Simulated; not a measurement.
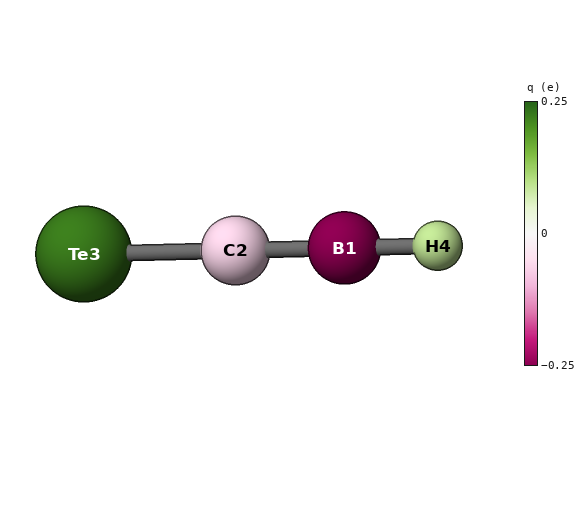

Atoms are coloured by their Mulliken charges. The geometry was computed by an optimisation with PBE0-D4/def2-TZVP. No frequency run is at hand to confirm it as a minimum. Level of theory: RKS PBE0-D4/def2-TZVP, core potentials on Te.

### Which atom carries the highest charge (most positive or least negative)?

Te3 (0.22 e).

### And the lowest?

B1 (−0.25 e).

Give the Mulliken charges atom by atom.

```json
{"atom": "B1", "value (e)": "−0.25"}
{"atom": "C2", "value (e)": "−0.06"}
{"atom": "Te3", "value (e)": "0.22"}
{"atom": "H4", "value (e)": "0.09"}
```

Mulliken values depend strongly on the basis set and can even reverse the polarity of a bond.

Run time: the PBE0-D4/def2-TZVP run behind this (4 atoms in its input) took 82 s of wall time on 2 threads of Arm Neoverse V1. The host was shared with other jobs. The program was a development build.
